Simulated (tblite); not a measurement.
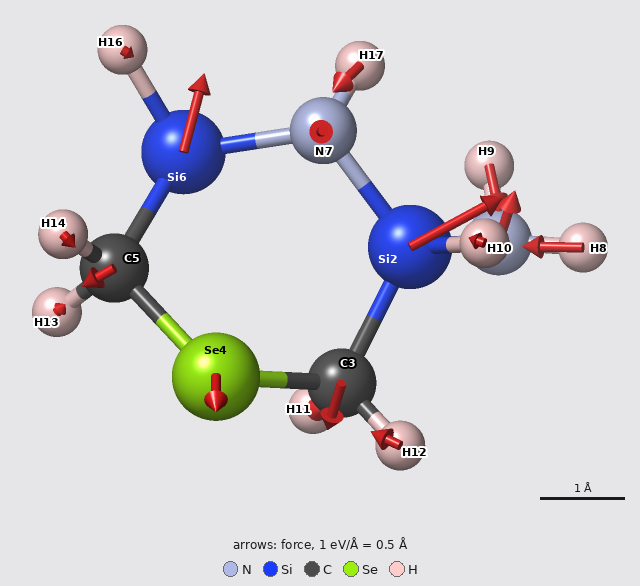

Starting geometry of C₂H₁₀N₂SeSi₂ with the computed forces as red arrows. A ball-and-stick model, seen at a tilt.

Computed with tblite 0.8.0, GFN2-xTB geometry optimisation, gas phase. 

What follows when this structure is relaxed?

It isn't relaxed: the largest force vector, on a Si atom, is 2.57 eV/Å. The final displacements have little in common with the starting forces (cosine between the two patterns 0.14). Over 178 geometry steps the energy falls by 16.8 kcal/mol. The largest move after the best rigid fit is that of an H atom, 1.39 Å. Largest moves by element: H 1.39 Å, N 0.79 Å, Si 0.38 Å, C 0.34 Å, Se 0.23 Å. Among the contacts that change: N–Si 1.804 → 1.725 Å, C–Si 1.836 → 1.894 Å, C–Si 1.851 → 1.899 Å, H–N 1.051 → 1.006 Å. Among the angles between lasting bonds that change: Si–N–Si 116.2° → 127.1°, N–Si–H 106.9° → 116.4°, C–Se–C 107.5° → 98.0°. Among other motions, torsion angles change about C–Si by about 70°, C–Se by about 35°. The run took 1.6 s on 1 thread of Arm Neoverse V1, with other jobs on the host.
